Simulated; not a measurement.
# CuO2: a scan of the volume, part 2 of 2

This session on CuO2 sets out to follow the energy without spin against volume.

DFT PBE+U, scalar-relativistic, plane waves, PAW. The steps go on from the part before.

### 5 V/V0 = 0.96, start: no spin polarisation

File input.yaml:

```yaml
crystal:
  lattice:
    - [0.0, 2.411114168, 2.411114168]
    - [2.411114168, 0.0, 2.411114168]
    - [2.411114168, 2.411114168, 0.0]
  atoms:
    - { symbol: Cu, position: [0.0, 0.0, 0.0] }
    - { symbol: O, position: [0.25, 0.25, 0.25] }
    - { symbol: O, position: [0.75, 0.75, 0.75] }
basis:
  ecutwfc: 420
kpoints:
  mp_grid: { grid: [14, 14, 14] }
hamiltonian:
  xc: pbe
  hubbard: { sites: [{ species: Cu, l: d, u_eff: 4.0 }] }
scf:
  occupations: { method: gaussian, width: 0.1 }
output:
  forces: true
  stress: true
  eigenvalues: true
  write_density: true
  write_potential: true
  elf: true
  volumetric_format: npy
```

The run is started by

```bash
$ dft run input.yaml --threads 1 --pin off --max-ram 2560MiB --backend cpu --events-out ev --progress --plain --runs-dir out
```

Output (excerpt; [...] marks lines left out):

```text
Warning: RAYON_NUM_THREADS=1 ignored (pool sized by the plan → 1); use --threads N
Cu: projections on atomic orbitals take those of the free atom [Ne] 3s2 3p6 3d10 4s1, of charge +0.00 (hamiltonian.pseudopotentials.projection_atoms); the dataset's partial waves leave at most 2.0e-6 of an orbital's norm unspanned inside its sphere
O: projections on atomic orbitals take those of the free atom [He] 2s2 2p4, of charge +0.00 (hamiltonian.pseudopotentials.projection_atoms); the dataset's partial waves leave at most 1.9e-8 of an orbital's norm unspanned inside its sphere
[...]
Pseudopotentials: kind: paw
Pseudopotential: Cu, paw, valence charge 19, recommended cutoff 420 eV (normal), Cu.paw
Pseudopotential: O, paw, valence charge 6, recommended cutoff 420 eV (normal), O.paw
Functional definition: PBE
[...]
Crystal: 3 atoms, lattice volume = 28.034 Å³
[...]
SCF converged after 17 iterations
Free energy (F): -7752.961006 eV
[...]
E sigma→0 (E₀):  -7752.934474 eV
Entropy (-TS):   -0.053064 eV (-17.688 meV/atom)
Fermi energy:    9.549337 eV
[...]
--- Forces (eV/Å), atoms counted from 1 ---
  atom   1  Cu     0.00000000     0.00000000     0.00000000
  atom   2  O      0.00000000    -0.00000000     0.00000000
  atom   3  O      0.00000000     0.00000000     0.00000000
[...]
--- Stress (GPa, compression-positive) ---
        4.545790      -0.000000      -0.000000
        0.000000       4.545790       0.000000
       -0.000000       0.000000       4.545790
  P = ⅓ Tr σ = 4.5458 GPa (45.458 kbar)
--- Band table (eV; the first three rows and the last of 104) ---
  k-point 0: bands = ["-102.3438", "-59.7070", "-59.7070", "-59.7070", "-10.1480", "-6.2244", "3.4908", "3.4908", "3.4908", "5.7959", "5.7959", "8.5847", "8.5847", "8.5847", "9.4426", "9.4426", "9.4426", "15.6403", "21.8194", "21.8194"]
[...]
Occupation matrices written to <dir>
```

It took 8.7 s on 1 thread of Arm Neoverse V1, shared host; peak memory 0.35 GiB.

Axes a, b and c in the maps are those of this run's conventional cell (a, b, c = 4.822, 4.822, 4.822 Å).

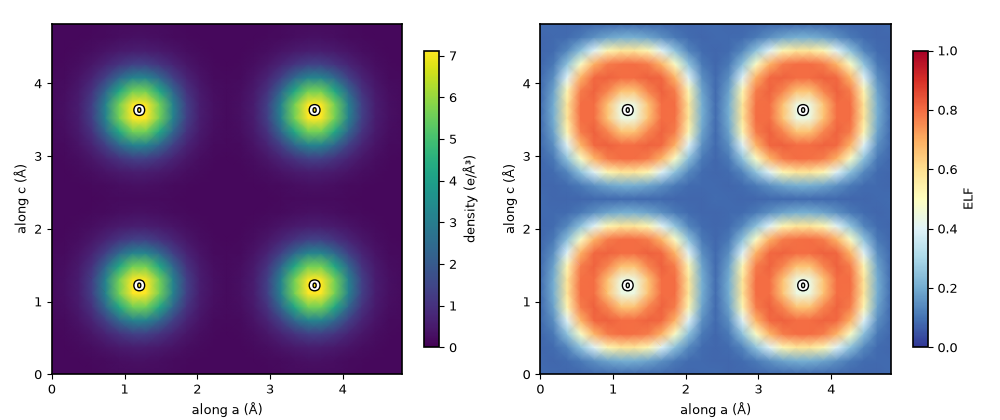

Density (left) and ELF (right) in a lattice plane of the grid's cell (edges 4.82 and 4.82 Å, at 0.250 of the third edge), which holds O. Only atoms in the plane are labelled. Both are smooth fields of the valence electrons: close to the nuclei they are not physical.

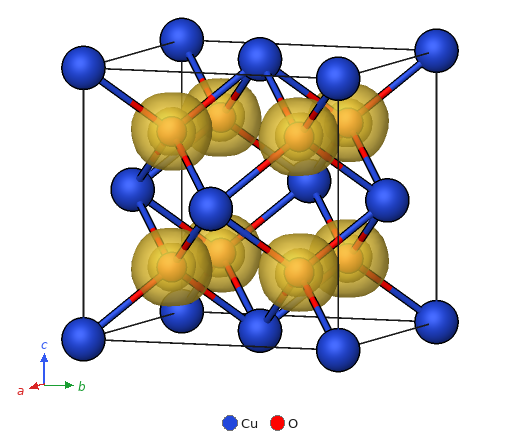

Surface of ELF = 0.77, drawn in one cell.

Outside the cores ELF peaks at 0.83 in the shell around O, 0.6 Å from O.

Result: -2584.3115 eV/atom at zero smearing, pressure 4.55 GPa and no gap on the mesh. The log warns that the count of filled bands differs between k-points.

### 6 V/V0 = 1.04, start: no spin polarisation

input.yaml: that of step 5 with these lines changed.

```diff
@@ -2,5 +2,5 @@
   lattice:
-    - [0.0, 2.411114168, 2.411114168]
-    - [2.411114168, 0.0, 2.411114168]
-    - [2.411114168, 2.411114168, 0.0]
+    - [0.0, 2.4763107545, 2.4763107545]
+    - [2.4763107545, 0.0, 2.4763107545]
+    - [2.4763107545, 2.4763107545, 0.0]
   atoms:
@@ -22,5 +22 @@
   eigenvalues: true
-  write_density: true
-  write_potential: true
-  elf: true
-  volumetric_format: npy
```

The run is started by

```bash
$ dft run input.yaml --threads 1 --pin off --max-ram 2560MiB --backend cpu --events-out ev --progress --plain --runs-dir out
```

Output (excerpt; [...] marks lines left out):

```text
Warning: RAYON_NUM_THREADS=1 ignored (pool sized by the plan → 1); use --threads N
Cu: projections on atomic orbitals take those of the free atom [Ne] 3s2 3p6 3d10 4s1, of charge +0.00 (hamiltonian.pseudopotentials.projection_atoms); the dataset's partial waves leave at most 2.0e-6 of an orbital's norm unspanned inside its sphere
O: projections on atomic orbitals take those of the free atom [He] 2s2 2p4, of charge +0.00 (hamiltonian.pseudopotentials.projection_atoms); the dataset's partial waves leave at most 1.9e-8 of an orbital's norm unspanned inside its sphere
[...]
Pseudopotentials: kind: paw
Pseudopotential: Cu, paw, valence charge 19, recommended cutoff 420 eV (normal), Cu.paw
Pseudopotential: O, paw, valence charge 6, recommended cutoff 420 eV (normal), O.paw
Functional definition: PBE
[...]
Crystal: 3 atoms, lattice volume = 30.370 Å³
[...]
SCF converged after 17 iterations
Free energy (F): -7752.934279 eV
[...]
E sigma→0 (E₀):  -7752.906686 eV
Entropy (-TS):   -0.055185 eV (-18.395 meV/atom)
Fermi energy:    8.123860 eV
[...]
--- Forces (eV/Å), atoms counted from 1 ---
  atom   1  Cu     0.00000000    -0.00000000     0.00000000
  atom   2  O     -0.00000000     0.00000000     0.00000000
  atom   3  O     -0.00000000     0.00000000    -0.00000000
[...]
--- Stress (GPa, compression-positive) ---
       -7.271829       0.000000       0.000000
        0.000000      -7.271829      -0.000000
       -0.000000      -0.000000      -7.271829
  P = ⅓ Tr σ = -7.2718 GPa (-72.718 kbar)
--- Band table (eV; the first three rows and the last of 104) ---
  k-point 0: bands = ["-103.4630", "-60.8276", "-60.8276", "-60.8276", "-10.8955", "-7.5661", "2.6561", "2.6561", "2.6561", "4.6831", "4.6831", "7.2827", "7.2827", "7.2827", "8.0051", "8.0051", "8.0051", "13.6115", "20.2017", "20.2017"]
[...]
Occupation matrices written to <dir>
```

It took 7.5 s on 1 thread of Arm Neoverse V1, shared host; peak memory 0.35 GiB.

Read-out: -2584.3022 eV/atom at zero smearing, pressure -7.27 GPa and no gap on the mesh. The log warns that the count of filled bands differs between k-points.

### 7 V/V0 = 1.1, start: no spin polarisation

input.yaml: that of step 6 with these lines changed.

```diff
@@ -2,5 +2,5 @@
   lattice:
-    - [0.0, 2.4763107545, 2.4763107545]
-    - [2.4763107545, 0.0, 2.4763107545]
-    - [2.4763107545, 2.4763107545, 0.0]
+    - [0.0, 2.523044589, 2.523044589]
+    - [2.523044589, 0.0, 2.523044589]
+    - [2.523044589, 2.523044589, 0.0]
   atoms:
```

The run is started by

```bash
$ dft run input.yaml --threads 1 --pin off --max-ram 2560MiB --backend cpu --events-out ev --progress --plain --runs-dir out
```

Output (excerpt; [...] marks lines left out):

```text
Warning: RAYON_NUM_THREADS=1 ignored (pool sized by the plan → 1); use --threads N
Cu: projections on atomic orbitals take those of the free atom [Ne] 3s2 3p6 3d10 4s1, of charge +0.00 (hamiltonian.pseudopotentials.projection_atoms); the dataset's partial waves leave at most 2.0e-6 of an orbital's norm unspanned inside its sphere
O: projections on atomic orbitals take those of the free atom [He] 2s2 2p4, of charge +0.00 (hamiltonian.pseudopotentials.projection_atoms); the dataset's partial waves leave at most 1.9e-8 of an orbital's norm unspanned inside its sphere
[...]
Pseudopotentials: kind: paw
Pseudopotential: Cu, paw, valence charge 19, recommended cutoff 420 eV (normal), Cu.paw
Pseudopotential: O, paw, valence charge 6, recommended cutoff 420 eV (normal), O.paw
Functional definition: PBE
[...]
Crystal: 3 atoms, lattice volume = 32.122 Å³
[...]
SCF converged after 17 iterations
Free energy (F): -7752.821298 eV
[...]
E sigma→0 (E₀):  -7752.793054 eV
Entropy (-TS):   -0.056489 eV (-18.830 meV/atom)
Fermi energy:    7.194088 eV
[...]
--- Forces (eV/Å), atoms counted from 1 ---
  atom   1  Cu     0.00000000    -0.00000000    -0.00000000
  atom   2  O      0.00000000    -0.00000000    -0.00000000
  atom   3  O     -0.00000000     0.00000000     0.00000000
[...]
--- Stress (GPa, compression-positive) ---
      -13.048151       0.000000       0.000000
       -0.000000     -13.048151       0.000000
        0.000000      -0.000000     -13.048151
  P = ⅓ Tr σ = -13.0482 GPa (-130.482 kbar)
--- Band table (eV; the first three rows and the last of 104) ---
  k-point 0: bands = ["-104.1924", "-61.5589", "-61.5589", "-61.5589", "-11.3956", "-8.4395", "2.1075", "2.1075", "2.1075", "3.9535", "3.9535", "6.4339", "6.4339", "6.4339", "7.0686", "7.0686", "7.0686", "12.2980", "19.1313", "19.1313"]
[...]
Occupation matrices written to <dir>
```

It took 7.8 s on 1 thread of Arm Neoverse V1, shared host; peak memory 0.36 GiB.

Read-out: -2584.2644 eV/atom at zero smearing, pressure -13.05 GPa and no gap on the mesh. The log warns that the count of filled bands differs between k-points.

### 8 V/V0 = 1.18, start: no spin polarisation

input.yaml: that of step 7 with these lines changed.

```diff
@@ -2,5 +2,5 @@
   lattice:
-    - [0.0, 2.523044589, 2.523044589]
-    - [2.523044589, 0.0, 2.523044589]
-    - [2.523044589, 2.523044589, 0.0]
+    - [0.0, 2.5827836775, 2.5827836775]
+    - [2.5827836775, 0.0, 2.5827836775]
+    - [2.5827836775, 2.5827836775, 0.0]
   atoms:
@@ -22 +22,5 @@
   eigenvalues: true
+  write_density: true
+  write_potential: true
+  elf: true
+  volumetric_format: npy
```

The run is started by

```bash
$ dft run input.yaml --threads 1 --pin off --max-ram 2560MiB --backend cpu --events-out ev --progress --plain --runs-dir out
```

Output (excerpt; [...] marks lines left out):

```text
Warning: RAYON_NUM_THREADS=1 ignored (pool sized by the plan → 1); use --threads N
Cu: projections on atomic orbitals take those of the free atom [Ne] 3s2 3p6 3d10 4s1, of charge +0.00 (hamiltonian.pseudopotentials.projection_atoms); the dataset's partial waves leave at most 2.0e-6 of an orbital's norm unspanned inside its sphere
O: projections on atomic orbitals take those of the free atom [He] 2s2 2p4, of charge +0.00 (hamiltonian.pseudopotentials.projection_atoms); the dataset's partial waves leave at most 1.9e-8 of an orbital's norm unspanned inside its sphere
[...]
Pseudopotentials: kind: paw
Pseudopotential: Cu, paw, valence charge 19, recommended cutoff 420 eV (normal), Cu.paw
Pseudopotential: O, paw, valence charge 6, recommended cutoff 420 eV (normal), O.paw
Functional definition: PBE
[...]
Crystal: 3 atoms, lattice volume = 34.458 Å³
[...]
SCF converged after 17 iterations
Free energy (F): -7752.591740 eV
[...]
E sigma→0 (E₀):  -7752.562801 eV
Entropy (-TS):   -0.057879 eV (-19.293 meV/atom)
Fermi energy:    6.106149 eV
[...]
--- Forces (eV/Å), atoms counted from 1 ---
  atom   1  Cu    -0.00000000     0.00000000    -0.00000000
  atom   2  O     -0.00000000    -0.00000000     0.00000000
  atom   3  O      0.00000000    -0.00000000     0.00000000
[...]
--- Stress (GPa, compression-positive) ---
      -18.005974      -0.000000       0.000000
        0.000000     -18.005974       0.000000
        0.000000       0.000000     -18.005974
  P = ⅓ Tr σ = -18.0060 GPa (-180.060 kbar)
--- Band table (eV; the first three rows and the last of 104) ---
  k-point 0: bands = ["-105.0447", "-62.4142", "-62.4142", "-62.4142", "-11.9956", "-9.4595", "1.4606", "1.4606", "1.4606", "3.0962", "3.0962", "5.4368", "5.4368", "5.4368", "5.9739", "5.9739", "5.9739", "10.7743", "17.8604", "17.8604"]
[...]
Occupation matrices written to <dir>
```

It took 9.3 s on 1 thread of Arm Neoverse V1, shared host; peak memory 0.37 GiB.

The maps below are laid out on this run's own conventional cell (a, b, c = 5.166, 5.166, 5.166 Å).

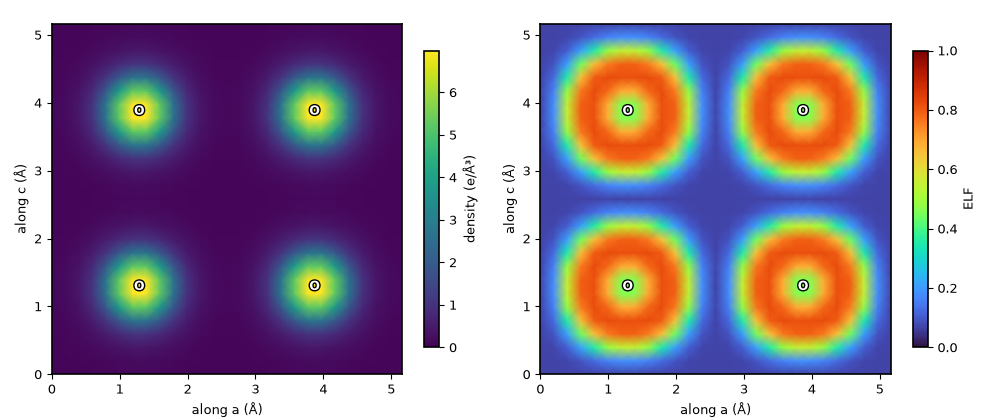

Density (left) and ELF (right) in a lattice plane of the grid's cell (edges 5.17 and 5.17 Å, at 0.250 of the third edge), which holds O. Only atoms in the plane are labelled. Both are smooth fields of the valence electrons: close to the nuclei they are not physical.

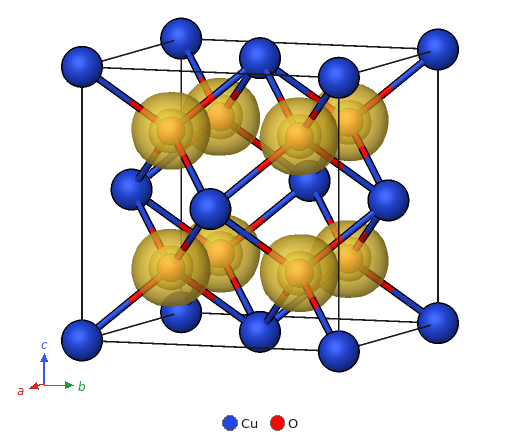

Surface of ELF = 0.77, drawn in one cell.

Outside the cores ELF peaks at 0.83 in the shell around O, 0.7 Å from O.

Read-out: -2584.1876 eV/atom at zero smearing, pressure -18.01 GPa and no gap on the mesh. The log warns that the count of filled bands differs between k-points.

### 9 What the volume changes

The cell is scaled evenly at fixed fractional positions; V0 is the volume of the base cell. Start: no spin polarisation.

| V/V0 | energy above the lowest (meV/atom) | pressure (GPa) |
| --- | --- | --- |
| 0.80 | 250 | 54.5 |
| 0.86 | 99.2 | 30.0 |
| 0.92 | 23.2 | 12.9 |
| 0.96 | 2.53 | 4.5 |
| 1.00 | 0.00 | -2.1 |
| 1.04 | 11.8 | -7.3 |
| 1.10 | 49.7 | -13.0 |
| 1.18 | 126 | -18.0 |

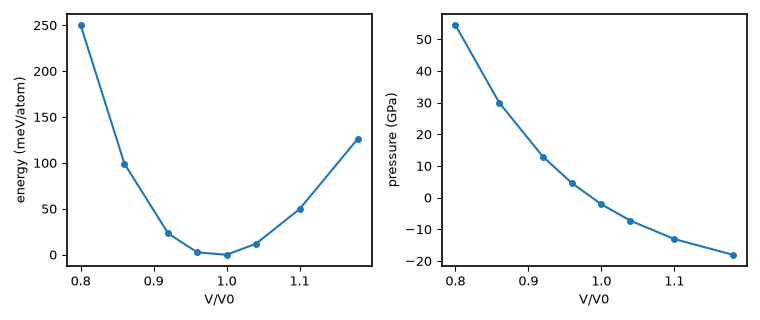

Energy above the lowest point and pressure against volume.

### 10 Summary of results

This closing draws on all 2 parts.

| quantity | value |
| --- | --- |
| lowest point, start “no spin polarisation” | V/V0 = 1.00 |

For the start “no spin polarisation” the lowest point lies at V/V0 = 1.00. The pressure passes through zero near V/V0 = 0.987, about 9.61 Å³/atom. The base cell is magnetic, so this curve without spin is not the ground state's. Spin polarisation is off in the runs that give these values; a magnetic solution could lie lower.
